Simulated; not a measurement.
# Simulated STM of Fe monolayer on Pt(111), started ferromagnetic, part 3 of 4

Wanted: filled- and empty-state images of Fe monolayer on Pt(111), started ferromagnetic.

Plane-wave DFT, PBE, built-in PAW (the session's first sound run).

So far, work function, upper face (eV): step 2 (relaxation) 4.54; step 3 (band densities for the images) 4.52.

## 4. Another functional: hamiltonian.xc = "lda"

This step: plane-wave DFT, LDA, built-in PAW; Tersoff-Hamann images, but for the change named below.

The geometry is kept and the functional is LDA; other changes against the main runs: but for the change named below files.

Input file input.yaml:

```yaml
crystal:
  lattice:
    - [5.5437171645, 0.0, 0.0]
    - [1.3859292911, 2.4004999479, 0.0]
    - [0.0, 0.0, 26.012913167]
  atoms:
    - { symbol: Pt, position: [0.33333333, 0.66666667, 0.3267607878] }
    - { symbol: Pt, position: [0.83333333, 0.66666667, 0.3267607878] }
    - { symbol: Pt, position: [0.0, 0.0, 0.4137642326] }
    - { symbol: Pt, position: [0.5, 0.0, 0.4137642326] }
    - { symbol: Pt, position: [0.1663062304, 0.3328305351, 0.5035615524] }
    - { symbol: Pt, position: [0.6663062304, 0.3328305351, 0.5035615524] }
    - { symbol: Pt, position: [0.3321606298, 0.6683710021, 0.5957649384] }
    - { symbol: Pt, position: [0.8321606298, 0.6683710021, 0.5957649384] }
    - { symbol: Fe, position: [-0.0011621875, 0.0015771642, 0.6753638743], spin: 3.0 }
    - { symbol: Fe, position: [0.4988378125, 0.0015771642, 0.6753638743], spin: 3.0 }
magnetization:
  spin_polarized: true
kpoints:
  mp_grid: { grid: [12, 24, 1] }
hamiltonian:
  xc: lda
scf:
  occupations: { method: fermi_dirac, width: 0.05 }
  convergence: { dr2_threshold: 1.0e-09 }
  n_extra_bands: 22
efield:
  axis: 3
  dipole_correction: true
  ramp_position: 0.97
  ramp_width: 0.06
output:
  band_densities: [{ e_range: [-0.7, 0] }, { e_range: [0, 0.7] }]
  write_potential: true
  write_density: true
  volumetric_format: npy
```

Run with:

```sh
$ dft run input.yaml --threads 4 --pin off --max-ram 12288MiB --backend cpu --events-out ev --progress --plain --runs-dir out
```

Numbers of over 12 decimals in the logs are rounded to 6 here.

What it wrote:

```text
[...]
Crystal: 10 atoms, lattice volume = 346.172 Å³
Basis set: ecut = 420 eV, 6807 PW (Γ)
Bands: 110, of which v1, the nominal top of the filled ones, is band 88 counted from 1 (87 counted from 0)
Symmetry: 2 space group operations
k-points: 146 of 288 (time reversal used)
[...]
Starting moments: Σ|m| = 6 μB on 2 of 10 sites
[...]
SCF iter   1: F=—  HF=-106798.474059 eV  |F-HF|=—  |Δ(HF+E_count)|=         —  Δρ=4.04e-2 (↑3.53e-2 ↓4.04e-2)  dr2=8.72e1  dr2_m=1.29e-1  M=5.452 μB ∫|m|=5.762 μB  β_m=1.00  ethr=3.10e-3  p=0.000 e·Å  D=9.33e-7 V/Å  ΔV_dip=-0.00 eV  dr2_dipole=2.51e1  V_vac-E_F(+/−)=5.12/5.12 eV  ⟨swp⟩=7.7  Hψ=136945  notcnv=0  defer=626
[...]
SCF iter  24: F=-106795.315616 eV  HF=-106795.315616 eV  |F-HF|=4.37e-11  |Δ(HF+E_count)|=  1.02e-10  Δρ=5.46e-8 (↑4.74e-8 ↓5.46e-8)  dr2=2.44e-11  dr2_m=3.15e-12  M=6.411 μB ∫|m|=6.823 μB  ethr=1.00e-12  p=0.093 e·Å  D=4.87e-2 V/Å  ΔV_dip=-1.27 eV  dr2_dipole=8.54e-13  V_vac-E_F(+/−)=4.84/6.11 eV  ⟨swp⟩=2.5  Hψ=75034  notcnv=0
SCF 1 converged in 24 iterations: F = -106795.315616 eV  dr2 = 2.44e-11
[...]
SCF converged after 24 iterations
Magnetization: 6.4110 μB (91.2055 up, 84.7945 down)
Absolute magnetization: 6.8234 μB (∫|ρ↑−ρ↓|, with the PAW one-centre terms)
[...]
Per-site moments (μB) at R_I (Å): [(-0.020005, 1.143392), (-0.020005, 1.143392), (-0.027783, 1.143392), (-0.027783, 1.143392), (0.00744654, 1.143392), (0.00744654, 1.143392), (0.251992, 1.079430), (0.251992, 1.079430), (2.944241, 1.079430), (2.944241, 1.079430)]
Free energy (F): -106795.315616 eV
[...]
Internal energy: -106795.167001 eV  (E = F + TS)
E sigma→0 (E₀):  -106795.241309 eV
Entropy (-TS):   -0.148616 eV (-14.862 meV/atom)
Fermi energy:    6.062893 eV
Dipole field:    D = 0.048690 V/Å  (p = 0.093147 e·Å, saw-weighted, corrected)
Work function:   Φ+ = 4.8433 eV   Φ− = 6.1098 eV
[...]
--- Band table (eV; the first three rows and the last of 292) ---
  k-point 0 ↑: bands = [... 84 lower, 5.4375, 5.4422, 5.5902, 5.7775, 5.8957, 6.0068, 6.0093, 6.1820, ... 18 higher]
  k-point 1 ↑: bands = [... 84 lower, 5.2108, 5.4402, 5.6129, 5.6395, 5.8356, 5.9749, 5.9796, 6.0110, ... 18 higher]
  k-point 2 ↑: bands = [... 84 lower, 5.1009, 5.2319, 5.4467, 5.5223, 5.5895, 5.7248, 5.9284, 6.0196, ... 18 higher]
  k-point 145 ↓: bands = [... 84 lower, 6.6988, 6.6988, 6.9313, 6.9313, 7.2139, 7.2139, 8.1705, 8.1705, ... 18 higher]
--- Band densities, each state counted as filled ---
  window                                       electrons  max residual (eV)  cut levels
  e_range: [-0.7, 0]                 5.295139 + 6.930556             3.0e-6           0
  e_range: [0, 0.7]                  2.597222 + 3.954861             4.7e-4           0
```

Run time: 16 min. Hardware: 4 threads of Arm Neoverse V1, shared host; peak memory 9.3 GiB; 61 min of CPU time.

This step gave:

| Item | Value |
| --- | --- |
| energy at zero smearing | -106795.2413 eV |
| total moment | 6.411 μB |
| work function, upper face | 4.843 eV |
| work function, lower face | 6.110 eV |
| dipole along the normal | 0.09315 e·Å |
| decay constant at -0.7 V | 1.244 Å⁻¹ |
| decay constant at +0.7 V | 1.111 Å⁻¹ |
| step between the vacuum levels | -1.267 eV |

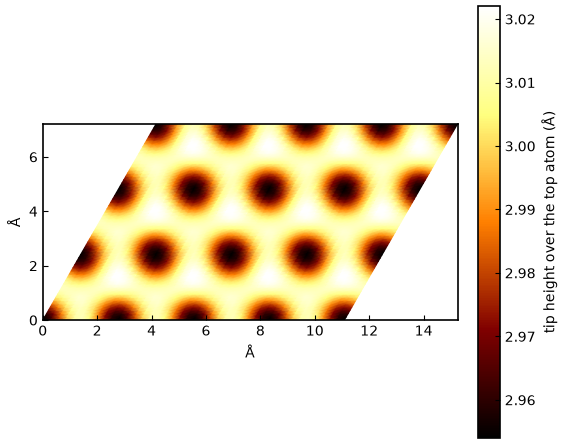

Tip height over the top atom over a1 and a2. Constant current at the density 3.224e-04 e/Å^3, sample bias -0.7 V. The cell is repeated, with its origin at the lower left corner.

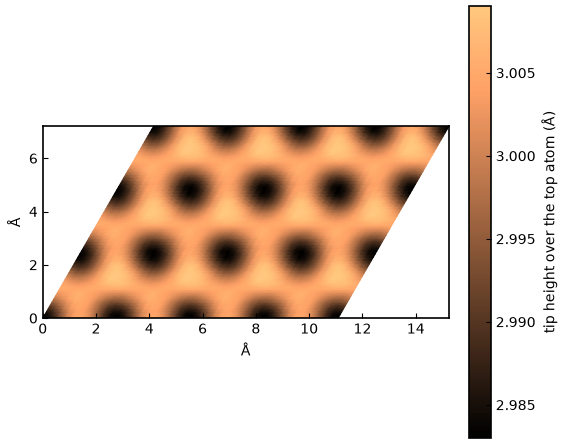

Tip height over the top atom over a1 and a2. Constant current at the density 3.226e-04 e/Å^3, sample bias -0.7 V, tip polarisation 0.4 along the up spin. The cell is repeated, with its origin at the lower left corner.

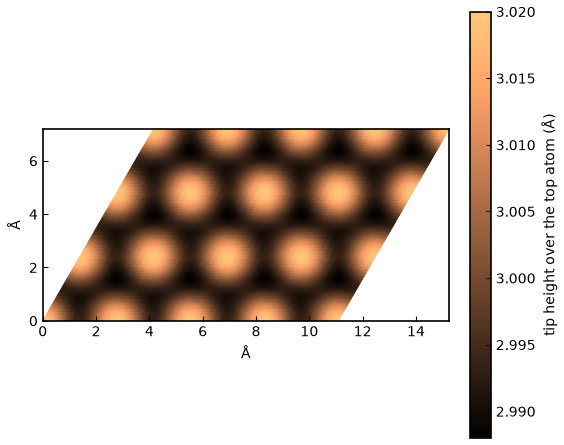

Tip height over the top atom over a1 and a2. Constant current at the density 7.286e-04 e/Å^3, sample bias +0.7 V. The cell is repeated, with its origin at the lower left corner.

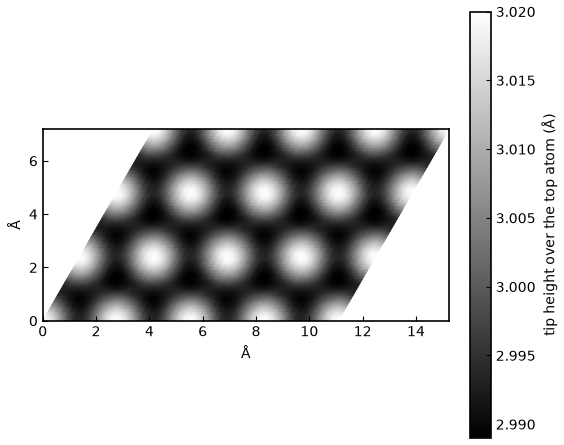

Tip height over the top atom over a1 and a2. Constant current at the density 5.769e-04 e/Å^3, sample bias +0.7 V, tip polarisation 0.4 along the up spin. The cell is repeated, with its origin at the lower left corner.

Site moment by atom:

```tsv
atom	site moment (μB)
Pt1	-0.02
Pt2	-0.02
Pt3	-0.03
Pt4	-0.03
Pt5	0.01
Pt6	0.01
Pt7	0.25
Pt8	0.25
Fe9	2.94
Fe10	2.94
```

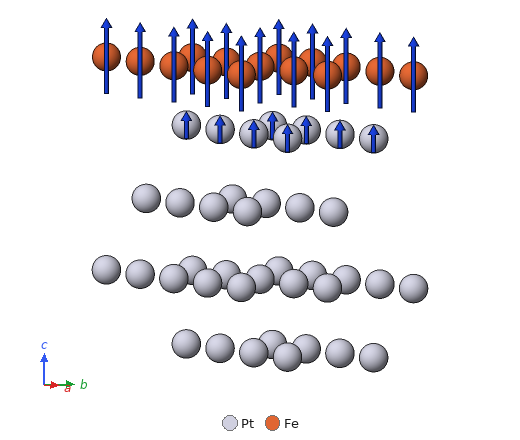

Site moment as arrows, the longest 2.94 μB. Up and down stand for the sign. Arrows give size and sign along the axis of quantisation, drawn up and down the page. Each arrow also spans its atom, so small moments look longer than they are. 2×2×1 cells are drawn. Some periodic images of atoms are drawn too.

The work function comes to 4.84 eV, +0.32 eV from the first level.

## 5. Another functional: hamiltonian.xc = "rpbe"

This step: plane-wave DFT, RPBE, built-in PAW; Tersoff-Hamann images, but for the change named below.

The geometry is kept and the functional is RPBE; other changes against the main runs: but for the change named below files.

Edit input.yaml of step 4 so:

```diff
@@ -21,3 +21,3 @@
 hamiltonian:
-  xc: lda
+  xc: rpbe
 scf:
```

What it wrote:

```text
[...]
Crystal: 10 atoms, lattice volume = 346.172 Å³
Basis set: ecut = 420 eV, 6807 PW (Γ)
Bands: 110, of which v1, the nominal top of the filled ones, is band 88 counted from 1 (87 counted from 0)
Symmetry: 2 space group operations
k-points: 146 of 288 (time reversal used)
[...]
Starting moments: Σ|m| = 6 μB on 2 of 10 sites
[...]
SCF iter   1: F=—  HF=-109264.221619 eV  |F-HF|=—  |Δ(HF+E_count)|=         —  Δρ=3.62e-2 (↑3.32e-2 ↓3.62e-2)  dr2=7.53e1  dr2_m=1.26e-1  M=5.634 μB ∫|m|=6.013 μB  β_m=1.00  ethr=3.10e-3  p=0.000 e·Å  D=9.33e-7 V/Å  ΔV_dip=-0.00 eV  dr2_dipole=2.19e1  V_vac-E_F(+/−)=4.78/4.78 eV  ⟨swp⟩=7.5  Hψ=132283  notcnv=0  defer=574
[...]
SCF iter  19: F=-109262.454040 eV  HF=-109262.454040 eV  |F-HF|=1.16e-9  |Δ(HF+E_count)|=  7.28e-11  Δρ=1.45e-7 (↑4.29e-8 ↓1.45e-7)  dr2=7.18e-10  dr2_m=1.60e-11  M=6.542 μB ∫|m|=7.179 μB  ethr=1.00e-12  p=0.087 e·Å  D=4.53e-2 V/Å  ΔV_dip=-1.18 eV  dr2_dipole=3.00e-10  V_vac-E_F(+/−)=4.38/5.56 eV  ⟨swp⟩=11.4  Hψ=111738  notcnv=0
SCF 1 converged in 19 iterations: F = -109262.454040 eV  dr2 = 7.18e-10
[...]
SCF converged after 19 iterations
Magnetization: 6.5423 μB (91.2712 up, 84.7288 down)
Absolute magnetization: 7.1799 μB (∫|ρ↑−ρ↓|, with the PAW one-centre terms)
[...]
Per-site moments (μB) at R_I (Å): [(-0.019446, 1.143392), (-0.019446, 1.143392), (-0.027015, 1.143392), (-0.027015, 1.143392), (0.013520, 1.143392), (0.013520, 1.143392), (0.272732, 1.079430), (0.272732, 1.079430), (3.054323, 1.079430), (3.054323, 1.079430)]
Free energy (F): -109262.454040 eV
[...]
Internal energy: -109262.319709 eV  (E = F + TS)
E sigma→0 (E₀):  -109262.386874 eV
Entropy (-TS):   -0.134332 eV (-13.433 meV/atom)
Fermi energy:    6.555515 eV
Dipole field:    D = 0.045277 V/Å  (p = 0.086619 e·Å, saw-weighted, corrected)
Work function:   Φ+ = 4.3799 eV   Φ− = 5.5577 eV
[...]
--- Band table (eV; the first three rows and the last of 292) ---
  k-point 0 ↑: bands = [... 84 lower, 5.8812, 5.8863, 6.1249, 6.2335, 6.3594, 6.4845, 6.4869, 6.6398, ... 18 higher]
  k-point 1 ↑: bands = [... 84 lower, 5.6996, 5.8837, 6.0612, 6.1415, 6.3030, 6.4653, 6.4699, 6.4886, ... 18 higher]
  k-point 2 ↑: bands = [... 84 lower, 5.5154, 5.6404, 5.8891, 6.0196, 6.0491, 6.1925, 6.4239, 6.4969, ... 18 higher]
  k-point 145 ↓: bands = [... 84 lower, 7.2529, 7.2529, 7.4570, 7.4570, 7.8777, 7.8777, 8.7069, 8.7069, ... 18 higher]
--- Band densities, each state counted as filled ---
  window                                       electrons  max residual (eV)  cut levels
  e_range: [-0.7, 0]                 5.163194 + 6.562500             2.8e-6           0
  e_range: [0, 0.7]                  2.472222 + 3.760417             4.8e-4           0
```

It took 12 min on 4 threads; peak memory 9.4 GiB.

This step gave:

```
energy at zero smearing        : -109262.3869 eV
total moment                   : 6.542 μB
work function, upper face      : 4.380 eV
work function, lower face      : 5.558 eV
dipole along the normal        : 0.08662 e·Å
decay constant at -0.7 V       : 1.164 Å⁻¹
decay constant at +0.7 V       : 1.019 Å⁻¹
step between the vacuum levels : -1.178 eV
```

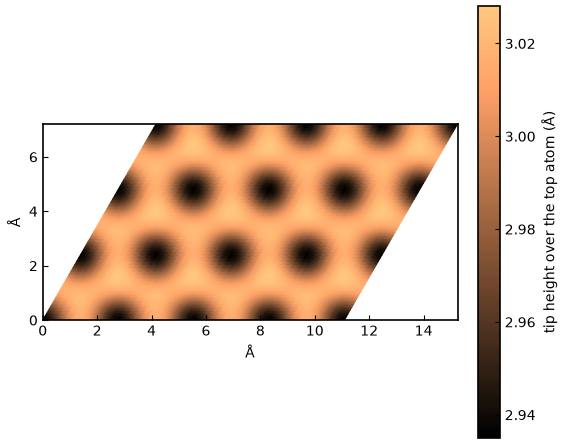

Tip height over the top atom over a1 and a2. Constant current at the density 3.224e-04 e/Å^3, sample bias -0.7 V. The cell is repeated, with its origin at the lower left corner.

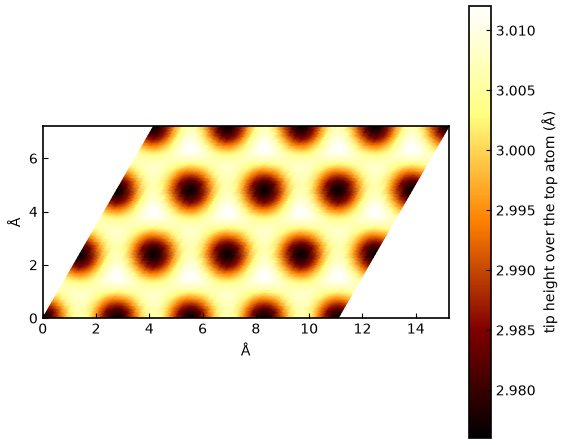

Tip height over the top atom over a1 and a2. Constant current at the density 3.344e-04 e/Å^3, sample bias -0.7 V, tip polarisation 0.4 along the up spin. The cell is repeated, with its origin at the lower left corner.

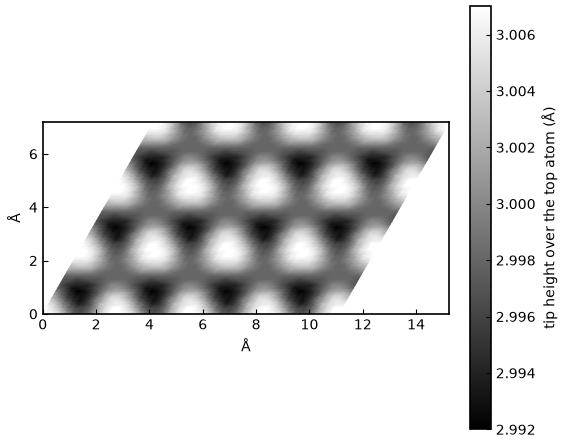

Tip height over the top atom over a1 and a2. Constant current at the density 7.634e-04 e/Å^3, sample bias +0.7 V. The cell is repeated, with its origin at the lower left corner.

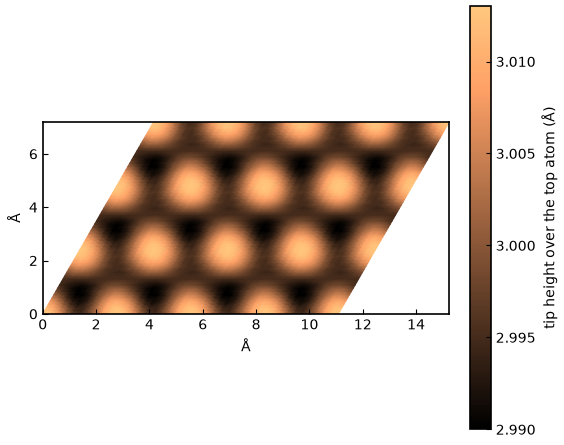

Tip height over the top atom over a1 and a2. Constant current at the density 6.171e-04 e/Å^3, sample bias +0.7 V, tip polarisation 0.4 along the up spin. The cell is repeated, with its origin at the lower left corner.

Site moment by atom:

```tsv
atom	site moment (μB)
Pt1	-0.02
Pt2	-0.02
Pt3	-0.03
Pt4	-0.03
Pt5	0.01
Pt6	0.01
Pt7	0.27
Pt8	0.27
Fe9	3.05
Fe10	3.05
```

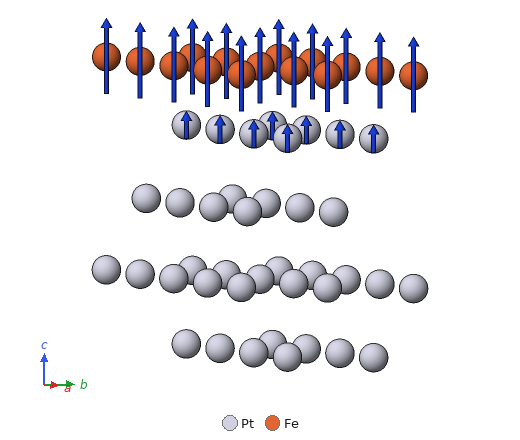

Site moment as arrows, the longest 3.05 μB. Up and down stand for the sign. Arrows give size and sign along the axis of quantisation, drawn up and down the page. Each arrow also spans its atom, so small moments look longer than they are. 2×2×1 cells are drawn. Some periodic images of atoms are drawn too.

The work function comes to 4.38 eV, -0.14 eV from the first level.

## 6. Varying the input

This step: plane-wave DFT, PBE, built-in PAW; Tersoff-Hamann images.

A run with a changed input: it repeats the earlier run that gave the images with kpoints.mp_grid.grid from [12, 24, 1] to [3, 6, 1]; its output block differs too.

Edit input.yaml of step 5 so:

```diff
@@ -19,5 +19,5 @@
 kpoints:
-  mp_grid: { grid: [12, 24, 1] }
+  mp_grid: { grid: [3, 6, 1] }
 hamiltonian:
-  xc: rpbe
+  xc: pbe
 scf:
```

What it wrote:

```text
[...]
Crystal: 10 atoms, lattice volume = 346.172 Å³
Basis set: ecut = 420 eV, 6807 PW (Γ)
Bands: 110, of which v1, the nominal top of the filled ones, is band 88 counted from 1 (87 counted from 0)
Symmetry: 2 space group operations
k-points: 10 of 18 (time reversal used)
[...]
Starting moments: Σ|m| = 6 μB on 2 of 10 sites
[...]
SCF iter   1: F=—  HF=-109144.806743 eV  |F-HF|=—  |Δ(HF+E_count)|=         —  Δρ=3.71e-2 (↑3.48e-2 ↓3.71e-2)  dr2=7.81e1  dr2_m=1.20e-1  M=5.469 μB ∫|m|=6.069 μB  β_m=1.00  ethr=3.10e-3  p=0.000 e·Å  D=9.33e-7 V/Å  ΔV_dip=-0.00 eV  dr2_dipole=2.19e1  V_vac-E_F(+/−)=4.95/4.95 eV  ⟨swp⟩=7.6  Hψ=9167  notcnv=0  defer=42
[...]
SCF iter  23: F=-109142.538204 eV  HF=-109142.538204 eV  |F-HF|=8.73e-10  |Δ(HF+E_count)|=  1.46e-11  Δρ=1.98e-7 (↑1.22e-7 ↓1.98e-7)  dr2=9.51e-10  dr2_m=2.65e-11  M=6.620 μB ∫|m|=7.119 μB  ethr=1.00e-12  p=0.082 e·Å  D=4.29e-2 V/Å  ΔV_dip=-1.12 eV  dr2_dipole=2.38e-10  V_vac-E_F(+/−)=4.59/5.71 eV  ⟨swp⟩=12.1  Hψ=8890  notcnv=0
SCF 1 converged in 23 iterations: F = -109142.538204 eV  dr2 = 9.51e-10
[...]
SCF converged after 23 iterations
Magnetization: 6.6201 μB (91.3100 up, 84.6900 down)
Absolute magnetization: 7.1252 μB (∫|ρ↑−ρ↓|, with the PAW one-centre terms)
[...]
Per-site moments (μB) at R_I (Å): [(-0.022329, 1.143392), (-0.022329, 1.143392), (-0.007802, 1.143392), (-0.007802, 1.143392), (-0.000104908, 1.143392), (-0.000104908, 1.143392), (0.256498, 1.079430), (0.256498, 1.079430), (3.055230, 1.079430), (3.055230, 1.079430)]
Free energy (F): -109142.538204 eV
[...]
Internal energy: -109142.390788 eV  (E = F + TS)
E sigma→0 (E₀):  -109142.464496 eV
Entropy (-TS):   -0.147416 eV (-14.742 meV/atom)
Fermi energy:    6.393906 eV
Dipole field:    D = 0.042920 V/Å  (p = 0.082108 e·Å, saw-weighted, corrected)
Work function:   Φ+ = 4.5936 eV   Φ− = 5.7101 eV
[...]
--- Band table (eV; the first three rows and the last of 20) ---
  k-point 0 ↑: bands = [... 84 lower, 5.7654, 5.7706, 5.9475, 6.0973, 6.2324, 6.3678, 6.3700, 6.4662, ... 18 higher]
  k-point 1 ↑: bands = [... 84 lower, 5.2344, 5.2987, 5.3412, 5.4845, 5.7751, 5.9100, 6.3680, 6.3946, ... 18 higher]
  k-point 2 ↑: bands = [... 84 lower, 5.4846, 5.7510, 5.8506, 5.9103, 6.0849, 6.2332, 6.3686, 6.4645, ... 18 higher]
  k-point 9 ↓: bands = [... 84 lower, 6.1157, 6.1162, 6.1390, 6.1396, 6.4555, 6.4561, 7.1459, 7.1461, ... 18 higher]
--- Band densities, each state counted as filled ---
  window                                       electrons  max residual (eV)  cut levels
  e_range: [-0.7, 0]                 5.500000 + 6.555556             2.8e-6           0
  e_range: [0, 0.7]                  2.166667 + 3.111111             8.6e-5           0
```

The job ended after 55 s (4 threads; peak memory 1.5 GiB; 3.6 min of CPU time).

```tsv
quantity	this run	earlier run	difference
work function, upper face (eV)	4.594	4.523	0.071
work function, lower face (eV)	5.710	5.722	-0.012
dipole along the normal (e·Å)	0.08211	0.08818	-0.0061
total moment (μB)	6.620	6.506	0.11
decay constant at -0.7 V (Å⁻¹)	1.176	1.195	-0.020
corrugation at -0.7 V, setpoint from 3 Å (Å)	0.05632	0.08792	-0.032
corrugation at -0.7 V, setpoint from 3 Å, polarised tip (Å)	0.01119	0.03367	-0.022
decay constant at +0.7 V (Å⁻¹)	1.038	1.053	-0.015
corrugation at +0.7 V, setpoint from 3 Å (Å)	0.005939	0.01783	-0.012
```

What moves beyond 0.01 in its unit (for the dipole 0.5 % and 5e-5 e·Å, for corrugations under 0.1 Å a tenth of their size): dipole along the normal (-0.00607 e·Å), work function, upper face (+0.0708 eV), corrugation at -0.7 V, setpoint from 3 Å, polarised tip (-0.0225 Å), total moment (+0.114 μB) and corrugation at +0.7 V, setpoint from 3 Å (-0.0119 Å), among others.

The change shows in the results, which are not taken further.

(Continued in part 4 of 4.)

[Logs are printed without paths, hosts, clocks, repeated set-up lines and the standing remarks that a program may print on its own settings, such as how far it seeks lower states.]

[Hosts, paths, dates, database ids (printed as entryN), source tags and the programs' standing remarks are cut or masked in the printed files.]
